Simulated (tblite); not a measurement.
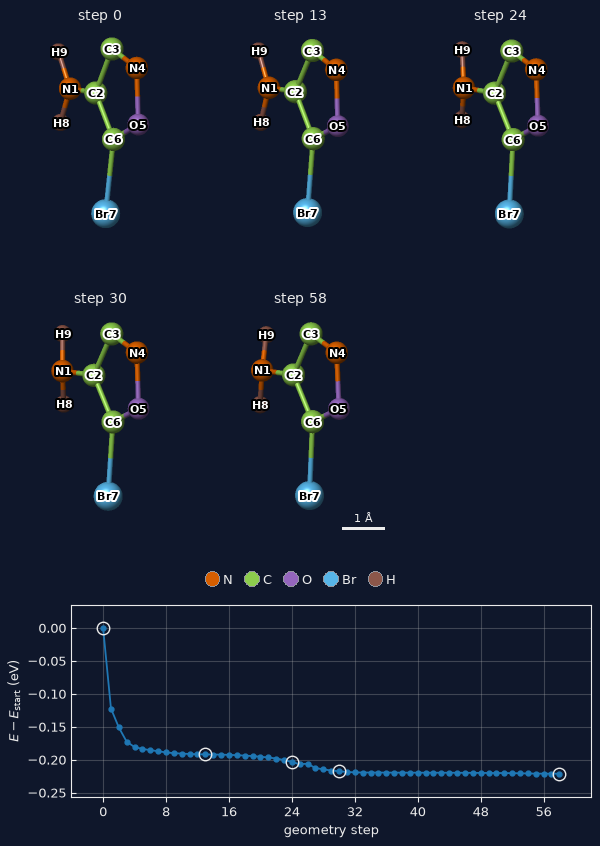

Frames of a relaxation of C₃H₂BrN₂O (multiplicity 2), marked on the history of the run. Style: ball-and-stick. Shown from a free direction.

Computed with GFN2-xTB geometry optimisation, gas phase (tblite). 

Q: Describe the path.

A: Over 58 geometry steps the energy falls by 0.221 eV. The largest moves after the best rigid fit, 0.20 Å, are those of N1 and H9. Largest moves by element: H 0.20 Å, N 0.20 Å, Br 0.12 Å, C 0.06 Å, O 0.05 Å. Among the contacts that change: C3–N4 1.331 → 1.278 Å, C6–Br7 1.905 → 1.861 Å, N1–C2 1.337 → 1.366 Å, C2–C3 1.430 → 1.414 Å. Bond angles that change, for instance: C2–N1–H9 123.5° → 115.7°, C2–N1–H8 122.1° → 115.6°, O5–C6–Br7 124.0° → 118.0°. From step 0 to 13: Br7 moves most (0.10 Å), energy −0.192 eV. From step 13 to 24: N1 moves most (0.13 Å), energy −0.012 eV. From step 24 to 30: H8 moves most (0.07 Å), energy −0.014 eV. From step 30 to 58: H9 moves most (0.11 Å), energy −0.004 eV.

Time and hardware: the GFN2-xTB geometry optimisation behind this (9 atoms in its input) needed 0.51 s on one thread of Intel Xeon Platinum 8259CL, with a peak memory of 0.18 GiB. The host was shared with other jobs, which can slow a run.
